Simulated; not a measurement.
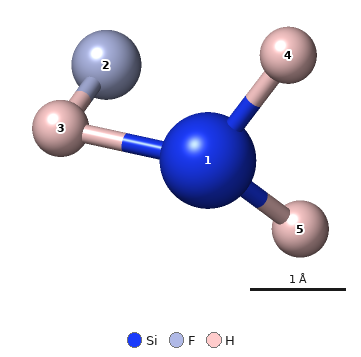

*The structure as given in the input (ball-and-stick view, seen at a tilt; atoms are numbered from 1 in the order of the input).*

Bond lengths as drawn: F–H 1.15 Å and H–Si 1.50 to 1.68 Å.

**Run report: SiH3F, molecular dynamics (part 1 of 3)**

System: SiH3F.
Method: RKS PBE0-D4/def2-SVPD.

It belongs to a series of runs on one base structure; here: dynamics from the highest image of the converged band. Figures and captions count atoms from 1; the log counts them from 0 in places.

### Output
```
Engine: dft, aarch64-unknown-linux-gnu
Functional definition: PBE0
  parameter a = 0.25
  parameter kappa = 0.804
  parameter beta = 0.06672455060314922
  exchange = (1 - a)*pbe_x(kappa = kappa, mu = beta*pi^2/3) + a*exact_x
  correlation = pbe_c(beta = beta)
622 factors; their error is unknown
mean field evaluation 1: about -10629.0530 eV, gradient 2.8e1 eV
mean field evaluation 2: about -10624.2650 eV, gradient 6.0e1 eV
mean field evaluation 4: about -10630.3977 eV, gradient 1.1e0 eV
mean field evaluation 8: about -10630.4881 eV, gradient 1.2e-1 eV
mean field evaluation 16: about -10630.4882 eV, gradient 3.5e-5 eV
mean field -10630.48817817 eV, -390.6632349440 hartree, gradient 3.5e-5 eV, S^2 0.000000; 0 other end points of the search recorded, 0 dependent functions left out
the calculation of the forces begins
reference -10630.48820517 eV, -390.6632359364 hartree; 13, 13 occupied and 58, 58 virtual orbitals, 622 factors
md step     0: t =     0.00 fs  T =   300.0 K  F+E_penalty+E_count = -10630.52803534 eV  E_kin = 0.116334 eV  conserved = -10630.41170134 eV  (25 SCF iters)
these checks for a lower state are left out or cut short: starts, cluster_reference, orbital_swaps, neighbouring_geometries, increment
622 factors; their error is unknown
mean field -10630.48501731 eV, -390.6631187846 hartree, gradient 9.7e-6 eV, S^2 0.000000; 0 other end points of the search recorded, 0 dependent functions left out
the calculation of the forces begins
reference -10630.48504432 eV, -390.6631197773 hartree; 13, 13 occupied and 58, 58 virtual orbitals, 622 factors
md step     1: t =     0.50 fs  T =   291.6 K  F+E_penalty+E_count = -10630.52474036 eV  E_kin = 0.113079 eV  conserved = -10630.41166132 eV  (28 SCF iters)
[... from here on the SCF iterations and repeated set-up lines of each step are left out, up to the last step ...]
md step     2: t =     1.00 fs  T =   267.7 K  F+E_penalty+E_count = -10630.51535969 eV  E_kin = 0.103790 eV  conserved = -10630.41156940 eV  (28 SCF iters)
md step     3: t =     1.50 fs  T =   231.8 K  F+E_penalty+E_count = -10630.50131672 eV  E_kin = 0.089876 eV  conserved = -10630.41144096 eV  (28 SCF iters)
md step     4: t =     2.00 fs  T =   189.1 K  F+E_penalty+E_count = -10630.48462250 eV  E_kin = 0.073328 eV  conserved = -10630.41129496 eV  (29 SCF iters)
md step     5: t =     2.50 fs  T =   145.5 K  F+E_penalty+E_count = -10630.46757966 eV  E_kin = 0.056429 eV  conserved = -10630.41115098 eV  (28 SCF iters)
md step     6: t =     3.00 fs  T =   106.9 K  F+E_penalty+E_count = -10630.45246642 eV  E_kin = 0.041438 eV  conserved = -10630.41102802 eV  (29 SCF iters)
md step     7: t =     3.50 fs  T =    78.1 K  F+E_penalty+E_count = -10630.44123135 eV  E_kin = 0.030289 eV  conserved = -10630.41094216 eV  (29 SCF iters)
md step     8: t =     4.00 fs  T =    62.7 K  F+E_penalty+E_count = -10630.43523539 eV  E_kin = 0.024331 eV  conserved = -10630.41090461 eV  (29 SCF iters)
md step     9: t =     4.50 fs  T =    62.3 K  F+E_penalty+E_count = -10630.43507413 eV  E_kin = 0.024154 eV  conserved = -10630.41091987 eV  (29 SCF iters)
md step    10: t =     5.00 fs  T =    76.1 K  F+E_penalty+E_count = -10630.44050599 eV  E_kin = 0.029521 eV  conserved = -10630.41098520 eV  (29 SCF iters)
md step    11: t =     5.50 fs  T =   101.6 K  F+E_penalty+E_count = -10630.45049583 eV  E_kin = 0.039405 eV  conserved = -10630.41109114 eV  (29 SCF iters)
md step    12: t =     6.00 fs  T =   134.5 K  F+E_penalty+E_count = -10630.46336608 eV  E_kin = 0.052143 eV  conserved = -10630.41122291 eV  (29 SCF iters)
md step    13: t =     6.50 fs  T =   169.3 K  F+E_penalty+E_count = -10630.47703211 eV  E_kin = 0.065669 eV  conserved = -10630.41136268 eV  (29 SCF iters)
md step    14: t =     7.00 fs  T =   200.6 K  F+E_penalty+E_count = -10630.48928904 eV  E_kin = 0.077797 eV  conserved = -10630.41149161 eV  (29 SCF iters)
md step    15: t =     7.50 fs  T =   223.1 K  F+E_penalty+E_count = -10630.49811631 eV  E_kin = 0.086525 eV  conserved = -10630.41159141 eV  (29 SCF iters)
md step    16: t =     8.00 fs  T =   232.9 K  F+E_penalty+E_count = -10630.50196955 eV  E_kin = 0.090324 eV  conserved = -10630.41164566 eV  (29 SCF iters)
md step    17: t =     8.50 fs  T =   227.9 K  F+E_penalty+E_count = -10630.50003282 eV  E_kin = 0.088390 eV  conserved = -10630.41164277 eV  (24 SCF iters)
md step    18: t =     9.00 fs  T =   208.4 K  F+E_penalty+E_count = -10630.49239765 eV  E_kin = 0.080819 eV  conserved = -10630.41157869 eV  (29 SCF iters)
md step    19: t =     9.50 fs  T =   177.1 K  F+E_penalty+E_count = -10630.48012877 eV  E_kin = 0.068671 eV  conserved = -10630.41145765 eV  (29 SCF iters)
md step    20: t =    10.00 fs  T =   139.0 K  F+E_penalty+E_count = -10630.46518097 eV  E_kin = 0.053885 eV  conserved = -10630.41129620 eV  (29 SCF iters)
md step    21: t =    10.50 fs  T =   100.6 K  F+E_penalty+E_count = -10630.45013223 eV  E_kin = 0.039011 eV  conserved = -10630.41112124 eV  (28 SCF iters)
md step    22: t =    11.00 fs  T =    69.1 K  F+E_penalty+E_count = -10630.43775176 eV  E_kin = 0.026785 eV  conserved = -10630.41096680 eV  (29 SCF iters)
md step    23: t =    11.50 fs  T =    50.6 K  F+E_penalty+E_count = -10630.43047164 eV  E_kin = 0.019607 eV  conserved = -10630.41086466 eV  (29 SCF iters)
md step    24: t =    12.00 fs  T =    49.2 K  F+E_penalty+E_count = -10630.42989649 eV  E_kin = 0.019062 eV  conserved = -10630.41083480 eV  (29 SCF iters)
md step    25: t =    12.50 fs  T =    66.1 K  F+E_penalty+E_count = -10630.43649665 eV  E_kin = 0.025618 eV  conserved = -10630.41087862 eV  (29 SCF iters)
md step    26: t =    13.00 fs  T =    99.6 K  F+E_penalty+E_count = -10630.44958560 eV  E_kin = 0.038607 eV  conserved = -10630.41097866 eV  (29 SCF iters)
md step    27: t =    13.50 fs  T =   145.7 K  F+E_penalty+E_count = -10630.46758687 eV  E_kin = 0.056482 eV  conserved = -10630.41110475 eV  (29 SCF iters)
md step    28: t =    14.00 fs  T =   199.3 K  F+E_penalty+E_count = -10630.48849847 eV  E_kin = 0.077275 eV  conserved = -10630.41122367 eV  (29 SCF iters)
md step    29: t =    14.50 fs  T =   255.6 K  F+E_penalty+E_count = -10630.51041098 eV  E_kin = 0.099103 eV  conserved = -10630.41130795 eV  (28 SCF iters)
md step    30: t =    15.00 fs  T =   311.0 K  F+E_penalty+E_count = -10630.53194572 eV  E_kin = 0.120606 eV  conserved = -10630.41133961 eV  (28 SCF iters)
md step    31: t =    15.50 fs  T =   364.2 K  F+E_penalty+E_count = -10630.55254153 eV  E_kin = 0.141228 eV  conserved = -10630.41131337 eV  (28 SCF iters)
md step    32: t =    16.00 fs  T =   416.0 K  F+E_penalty+E_count = -10630.57256754 eV  E_kin = 0.161336 eV  conserved = -10630.41123181 eV  (28 SCF iters)
md step    33: t =    16.50 fs  T =   469.8 K  F+E_penalty+E_count = -10630.59330063 eV  E_kin = 0.182198 eV  conserved = -10630.41110251 eV  (28 SCF iters)
md step    34: t =    17.00 fs  T =   530.9 K  F+E_penalty+E_count = -10630.61681357 eV  E_kin = 0.205877 eV  conserved = -10630.41093648 eV  (24 SCF iters)
md step    35: t =    17.50 fs  T =   606.2 K  F+E_penalty+E_count = -10630.64581593 eV  E_kin = 0.235070 eV  conserved = -10630.41074596 eV  (29 SCF iters)
md step    36: t =    18.00 fs  T =   703.8 K  F+E_penalty+E_count = -10630.68348007 eV  E_kin = 0.272938 eV  conserved = -10630.41054192 eV  (28 SCF iters, 3 dispersion substeps)
md step    37: t =    18.50 fs  T =   832.8 K  F+E_penalty+E_count = -10630.73326937 eV  E_kin = 0.322934 eV  conserved = -10630.41033543 eV  (27 SCF iters, 3 dispersion substeps)
md step    38: t =    19.00 fs  T =  1002.2 K  F+E_penalty+E_count = -10630.79877280 eV  E_kin = 0.388635 eV  conserved = -10630.41013805 eV  (27 SCF iters, 3 dispersion substeps)
md step    39: t =    19.50 fs  T =  1221.2 K  F+E_penalty+E_count = -10630.88353327 eV  E_kin = 0.473571 eV  conserved = -10630.40996195 eV  (28 SCF iters, 3 dispersion substeps)
md step    40: t =    20.00 fs  T =  1498.3 K  F+E_penalty+E_count = -10630.99084962 eV  E_kin = 0.581026 eV  conserved = -10630.40982340 eV  (28 SCF iters, 3 dispersion substeps)
md step    41: t =    20.50 fs  T =  1840.6 K  F+E_penalty+E_count = -10631.12350517 eV  E_kin = 0.713755 eV  conserved = -10630.40975064 eV  (28 SCF iters, 3 dispersion substeps)
md step    42: t =    21.00 fs  T =  2252.7 K  F+E_penalty+E_count = -10631.28333197 eV  E_kin = 0.873544 eV  conserved = -10630.40978761 eV  (28 SCF iters, 3 dispersion substeps)
md step    43: t =    21.50 fs  T =  2734.9 K  F+E_penalty+E_count = -10631.47053266 eV  E_kin = 1.060534 eV  conserved = -10630.40999830 eV  (28 SCF iters, 3 dispersion substeps)
md step    44: t =    22.00 fs  T =  3281.0 K  F+E_penalty+E_count = -10631.68276565 eV  E_kin = 1.272317 eV  conserved = -10630.41044862 eV  (27 SCF iters, 3 dispersion substeps)
md step    45: t =    22.50 fs  T =  3876.1 K  F+E_penalty+E_count = -10631.91425507 eV  E_kin = 1.503083 eV  conserved = -10630.41117178 eV  (26 SCF iters, 3 dispersion substeps)
md step    46: t =    23.00 fs  T =  4495.6 K  F+E_penalty+E_count = -10632.15543529 eV  E_kin = 1.743314 eV  conserved = -10630.41212178 eV  (26 SCF iters, 3 dispersion substeps)
md step    47: t =    23.50 fs  T =  5107.4 K  F+E_penalty+E_count = -10632.39370066 eV  E_kin = 1.980536 eV  conserved = -10630.41316451 eV  (26 SCF iters, 3 dispersion substeps)
md step    48: t =    24.00 fs  T =  5676.5 K  F+E_penalty+E_count = -10632.61535836 eV  E_kin = 2.201242 eV  conserved = -10630.41411661 eV  (25 SCF iters, 3 dispersion substeps)
md step    49: t =    24.50 fs  T =  6172.0 K  F+E_penalty+E_count = -10632.80820662 eV  E_kin = 2.393394 eV  conserved = -10630.41481249 eV  (25 SCF iters, 3 dispersion substeps)
md step    50: t =    25.00 fs  T =  6572.4 K  F+E_penalty+E_count = -10632.96380198 eV  E_kin = 2.548645 eV  conserved = -10630.41515719 eV  (24 SCF iters, 3 dispersion substeps)
md step    51: t =    25.50 fs  T =  6868.5 K  F+E_penalty+E_count = -10633.07864340 eV  E_kin = 2.663480 eV  conserved = -10630.41516331 eV  (24 SCF iters, 3 dispersion substeps)
md step    52: t =    26.00 fs  T =  7063.2 K  F+E_penalty+E_count = -10633.15388678 eV  E_kin = 2.738961 eV  conserved = -10630.41492603 eV  (22 SCF iters, 3 dispersion substeps)
md step    53: t =    26.50 fs  T =  7167.3 K  F+E_penalty+E_count = -10633.19391624 eV  E_kin = 2.779346 eV  conserved = -10630.41457014 eV  (25 SCF iters, 3 dispersion substeps)
md step    54: t =    27.00 fs  T =  7195.5 K  F+E_penalty+E_count = -10633.20447567 eV  E_kin = 2.790273 eV  conserved = -10630.41420221 eV  (26 SCF iters, 3 dispersion substeps)
md step    55: t =    27.50 fs  T =  7161.8 K  F+E_penalty+E_count = -10633.19109686 eV  E_kin = 2.777217 eV  conserved = -10630.41387996 eV  (25 SCF iters, 3 dispersion substeps)
md step    56: t =    28.00 fs  T =  7078.1 K  F+E_penalty+E_count = -10633.15837689 eV  E_kin = 2.744755 eV  conserved = -10630.41362215 eV  (27 SCF iters, 3 dispersion substeps)
md step    57: t =    28.50 fs  T =  6953.2 K  F+E_penalty+E_count = -10633.10971940 eV  E_kin = 2.696298 eV  conserved = -10630.41342151 eV  (27 SCF iters, 3 dispersion substeps)
md step    58: t =    29.00 fs  T =  6792.9 K  F+E_penalty+E_count = -10633.04737378 eV  E_kin = 2.634148 eV  conserved = -10630.41322552 eV  (27 SCF iters, 3 dispersion substeps)
md step    59: t =    29.50 fs  T =  6603.2 K  F+E_penalty+E_count = -10632.97359476 eV  E_kin = 2.560580 eV  conserved = -10630.41301496 eV  (26 SCF iters, 3 dispersion substeps)
md step    60: t =    30.00 fs  T =  6391.2 K  F+E_penalty+E_count = -10632.89117426 eV  E_kin = 2.478372 eV  conserved = -10630.41280240 eV  (27 SCF iters, 3 dispersion substeps)
md step    61: t =    30.50 fs  T =  6164.4 K  F+E_penalty+E_count = -10632.80302625 eV  E_kin = 2.390430 eV  conserved = -10630.41259584 eV  (27 SCF iters, 3 dispersion substeps)
md step    62: t =    31.00 fs  T =  5930.1 K  F+E_penalty+E_count = -10632.71197940 eV  E_kin = 2.299577 eV  conserved = -10630.41240217 eV  (27 SCF iters, 3 dispersion substeps)
md step    63: t =    31.50 fs  T =  5695.2 K  F+E_penalty+E_count = -10632.62069873 eV  E_kin = 2.208468 eV  conserved = -10630.41223097 eV  (27 SCF iters, 3 dispersion substeps)
md step    64: t =    32.00 fs  T =  5465.7 K  F+E_penalty+E_count = -10632.53157069 eV  E_kin = 2.119480 eV  conserved = -10630.41209071 eV  (26 SCF iters, 3 dispersion substeps)
md step    65: t =    32.50 fs  T =  5246.8 K  F+E_penalty+E_count = -10632.44658394 eV  E_kin = 2.034597 eV  conserved = -10630.41198712 eV  (27 SCF iters, 3 dispersion substeps)
md step    66: t =    33.00 fs  T =  5042.3 K  F+E_penalty+E_count = -10632.36723655 eV  E_kin = 1.955314 eV  conserved = -10630.41192287 eV  (26 SCF iters, 3 dispersion substeps)
md step    67: t =    33.50 fs  T =  4854.8 K  F+E_penalty+E_count = -10632.29448342 eV  E_kin = 1.882585 eV  conserved = -10630.41189804 eV  (27 SCF iters, 3 dispersion substeps)
md step    68: t =    34.00 fs  T =  4685.2 K  F+E_penalty+E_count = -10632.22872352 eV  E_kin = 1.816812 eV  conserved = -10630.41191109 eV  (27 SCF iters, 3 dispersion substeps)
md step    69: t =    34.50 fs  T =  4533.1 K  F+E_penalty+E_count = -10632.16982033 eV  E_kin = 1.757863 eV  conserved = -10630.41195752 eV  (24 SCF iters, 3 dispersion substeps)
md step    70: t =    35.00 fs  T =  4397.1 K  F+E_penalty+E_count = -10632.11715852 eV  E_kin = 1.705127 eV  conserved = -10630.41203172 eV  (26 SCF iters, 3 dispersion substeps)
md step    71: t =    35.50 fs  T =  4274.6 K  F+E_penalty+E_count = -10632.06972751 eV  E_kin = 1.657601 eV  conserved = -10630.41212605 eV  (28 SCF iters, 3 dispersion substeps)
md step    72: t =    36.00 fs  T =  4162.1 K  F+E_penalty+E_count = -10632.02622960 eV  E_kin = 1.613998 eV  conserved = -10630.41223197 eV  (27 SCF iters, 3 dispersion substeps)
md step    73: t =    36.50 fs  T =  4056.0 K  F+E_penalty+E_count = -10631.98519231 eV  E_kin = 1.572853 eV  conserved = -10630.41233901 eV  (27 SCF iters, 3 dispersion substeps)
md step    74: t =    37.00 fs  T =  3952.3 K  F+E_penalty+E_count = -10631.94507193 eV  E_kin = 1.532637 eV  conserved = -10630.41243495 eV  (27 SCF iters, 3 dispersion substeps)
md step    75: t =    37.50 fs  T =  3847.5 K  F+E_penalty+E_count = -10631.90450108 eV  E_kin = 1.492001 eV  conserved = -10630.41250049 eV  (25 SCF iters, 3 dispersion substeps)
md step    76: t =    38.00 fs  T =  3740.8 K  F+E_penalty+E_count = -10631.86314187 eV  E_kin = 1.450620 eV  conserved = -10630.41252221 eV  (25 SCF iters, 3 dispersion substeps)
md step    77: t =    38.50 fs  T =  3634.5 K  F+E_penalty+E_count = -10631.82193502 eV  E_kin = 1.409401 eV  conserved = -10630.41253359 eV  (26 SCF iters, 3 dispersion substeps)
md step    78: t =    39.00 fs  T =  3530.9 K  F+E_penalty+E_count = -10631.78177904 eV  E_kin = 1.369197 eV  conserved = -10630.41258214 eV  (24 SCF iters, 3 dispersion substeps)
md step    79: t =    39.50 fs  T =  3430.5 K  F+E_penalty+E_count = -10631.74301247 eV  E_kin = 1.330265 eV  conserved = -10630.41274699 eV  (24 SCF iters, 3 dispersion substeps)
md step    80: t =    40.00 fs  T =  3329.9 K  F+E_penalty+E_count = -10631.70436308 eV  E_kin = 1.291259 eV  conserved = -10630.41310370 eV  (25 SCF iters, 3 dispersion substeps)
md step    81: t =    40.50 fs  T =  3219.3 K  F+E_penalty+E_count = -10631.66205156 eV  E_kin = 1.248392 eV  conserved = -10630.41365938 eV  (25 SCF iters, 3 dispersion substeps)
md step    82: t =    41.00 fs  T =  3083.9 K  F+E_penalty+E_count = -10631.61013080 eV  E_kin = 1.195866 eV  conserved = -10630.41426499 eV  (25 SCF iters, 3 dispersion substeps)
md step    83: t =    41.50 fs  T =  2909.8 K  F+E_penalty+E_count = -10631.54291792 eV  E_kin = 1.128344 eV  conserved = -10630.41457350 eV  (26 SCF iters, 3 dispersion substeps)
md step    84: t =    42.00 fs  T =  2697.4 K  F+E_penalty+E_count = -10631.46010886 eV  E_kin = 1.045979 eV  conserved = -10630.41412952 eV  (26 SCF iters, 3 dispersion substeps)
md step    85: t =    42.50 fs  T =  2476.4 K  F+E_penalty+E_count = -10631.37299909 eV  E_kin = 0.960307 eV  conserved = -10630.41269169 eV  (26 SCF iters, 3 dispersion substeps)
md step    86: t =    43.00 fs  T =  2311.7 K  F+E_penalty+E_count = -10631.30706824 eV  E_kin = 0.896425 eV  conserved = -10630.41064317 eV  (25 SCF iters, 3 dispersion substeps)
md step    87: t =    43.50 fs  T =  2285.5 K  F+E_penalty+E_count = -10631.29531723 eV  E_kin = 0.886254 eV  conserved = -10630.40906335 eV  (26 SCF iters, 3 dispersion substeps)
md step    88: t =    44.00 fs  T =  2457.3 K  F+E_penalty+E_count = -10631.36198756 eV  E_kin = 0.952892 eV  conserved = -10630.40909538 eV  (23 SCF iters, 3 dispersion substeps)
md step    89: t =    44.50 fs  T =  2824.1 K  F+E_penalty+E_count = -10631.50611777 eV  E_kin = 1.095145 eV  conserved = -10630.41097280 eV  (27 SCF iters, 3 dispersion substeps)
md step    90: t =    45.00 fs  T =  3312.9 K  F+E_penalty+E_count = -10631.69842986 eV  E_kin = 1.284669 eV  conserved = -10630.41376115 eV  (27 SCF iters, 3 dispersion substeps)
md step    91: t =    45.50 fs  T =  3813.6 K  F+E_penalty+E_count = -10631.89495877 eV  E_kin = 1.478821 eV  conserved = -10630.41613763 eV  (28 SCF iters, 3 dispersion substeps)
md step    92: t =    46.00 fs  T =  4227.4 K  F+E_penalty+E_count = -10632.05659945 eV  E_kin = 1.639290 eV  conserved = -10630.41730968 eV  (28 SCF iters, 3 dispersion substeps)
md step    93: t =    46.50 fs  T =  4498.0 K  F+E_penalty+E_count = -10632.16149019 eV  E_kin = 1.744230 eV  conserved = -10630.41725985 eV  (28 SCF iters, 3 dispersion substeps)
md step    94: t =    47.00 fs  T =  4615.5 K  F+E_penalty+E_count = -10632.20620817 eV  E_kin = 1.789790 eV  conserved = -10630.41641786 eV  (28 SCF iters, 3 dispersion substeps)
md step    95: t =    47.50 fs  T =  4602.5 K  F+E_penalty+E_count = -10632.20000539 eV  E_kin = 1.784745 eV  conserved = -10630.41526015 eV  (27 SCF iters, 3 dispersion substeps)
```

Run time: the PBE0-D4/def2-SVPD dynamics run behind this (5 atoms in its input) needed 4.1 min on one thread of Arm Neoverse V1, with a peak memory of 0.12 GiB. Launch command: `dft run input.yaml --threads 1 --pin off --max-ram 2048MiB --backend cpu --events-out ev --progress --plain --runs-dir out`. The host was shared with other jobs. The program was a development build.
